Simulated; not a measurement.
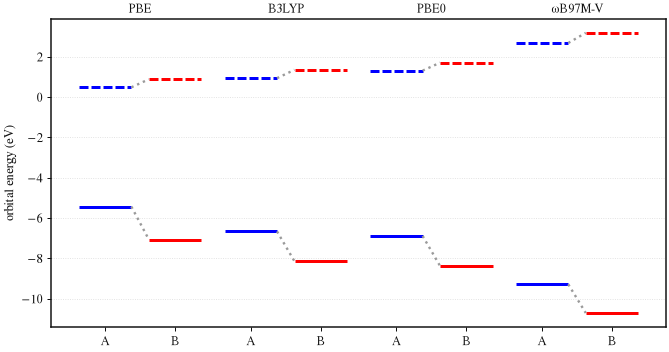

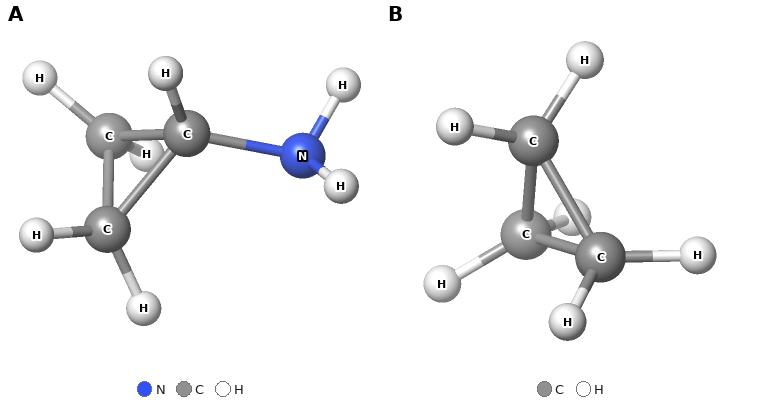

One change: A, C₃H₇N (SMILES NC1CC1), becomes B, C₃H₆ (SMILES C1CC1). NH₂ on C is replaced by H. HOMO (solid) and LUMO (dashed) computed in def2-TZVPP at PBE0-D4/def2-TZVP geometries, both minima by their frequencies, gas phase. Empty levels above zero depend strongly on the basis.

What does the change do to HOMO and LUMO?

PBE: the HOMO falls by 1.63 eV, the LUMO rises by 0.40 eV, and the separation goes from 5.92 to 7.95 eV. B3LYP: the HOMO falls by 1.48 eV, the LUMO rises by 0.41 eV, and the separation goes from 7.60 to 9.50 eV. PBE0: the HOMO falls by 1.49 eV, the LUMO rises by 0.40 eV, and the separation goes from 8.20 to 10.10 eV. ωB97M-V: the HOMO falls by 1.42 eV, the LUMO rises by 0.50 eV, and the separation goes from 11.97 to 13.90 eV.

Do the functionals agree on the effect?

They agree on the direction for both levels; the HOMO shift lies between −1.63 and −1.42 eV and the LUMO shift between 0.40 and 0.50 eV, while the separations themselves differ by up to 6.1 eV between functionals.
